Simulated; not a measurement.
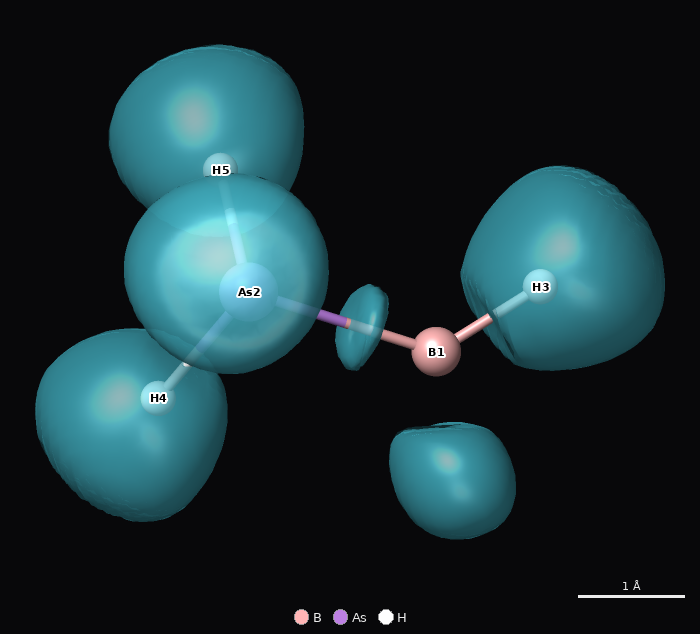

*AsBH3 (doublet). Isosurface of the electron localisation function at 0.9 (cyan), seen across its widest extent. Only the valence region is drawn (cores and ρ < 0.01 e/Å³ removed).*

The calculation used UKS BHLYP-D4/def2-TZVP.

```xyz
5

B     0.3382   -1.1419    0.4774
As   -0.0325    0.2217   -0.8970
H     1.1617   -1.1925    1.3203
H    -0.5812   -0.6588   -1.9859
H     1.3468    0.3908   -1.4869
```

### What do the ELF domains correspond to?

At this value the surface marks out one region between bonded As–B atoms (shared pairs), three regions around hydrogen nuclei, one lobe on As, pointing away from the bonds (non-bonding electrons) and one lobe on B, pointing away from the bonds (non-bonding electrons).

Values along some short contacts:
B–As (1.97 Å): the ELF peaks at about 0.95 between the atoms: localised, covalent bonding. B–H (1.18 Å): the ELF climbs to about 1 towards the hydrogen, as it does in any bond to H (an ordinary covalent bond to hydrogen).

The BHLYP-D4/def2-TZVP relaxation behind this (5 atoms in its input) needed 18 s of wall time on 2 threads of Arm Neoverse V2, with a peak memory of 0.2 GiB. The host was shared, and the program was a development build.
